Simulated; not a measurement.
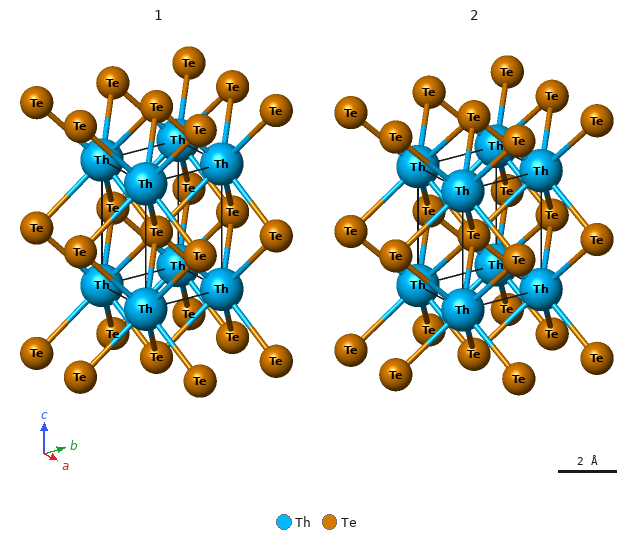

Two geometries of crystalline ThTe (built on the WC type) (coarse preliminary run), drawn at one scale. One is the start of a relaxation, the other its converged end. Style: ball-and-stick. Shown: the cell of the calculation, slightly off an axis.

Computed with an electronic-structure code, DFT PBEsol, scalar-relativistic, plane waves, PAW. Set-up: plane-wave cutoff 420 eV; k-point mesh 6 × 6 × 4; occupations gaussian; smearing width 0.05 eV; no spin polarisation; cell relaxed at fixed volume; force threshold 0.04 eV/Å; at most 40 steps.

**Which of the two is the end point?**

Structure 1 is the relaxed one. After 2 accepted moves (3 points after the start) the energy has fallen by 17.9 meV per atom. All forces vanish by symmetry, so only the cell relaxes. Pressure: −7.19 GPa at the start and −7.95 GPa at the end. The SCF was repeated once at an unchanged geometry on a basis and grid sized afresh for the cell, which shifted the energy by less than 0.05 meV per atom at most. No atom moves by more than 0.005 Å relative to the cell. The drawn cell changes at constant volume: a = b 4.338 → 4.223 Å (−2.6 %), c 4.234 → 4.467 Å (+5.5 %). Near-neighbour distances that change, for instance: Te–Th 3.279 → 3.307 Å. Bond angles that change, for instance: Te–Th–Te 80.4° → 85.0°, Th–Te–Th 80.4° → 85.0°, Th–Te–Th 82.8° → 79.4°. The space group stays P-6m2 (No. 187). The run took roughly 8 core-seconds on a shared host.

Limits of the set-up: the k-point mesh is coarse for a cell with partly filled bands.
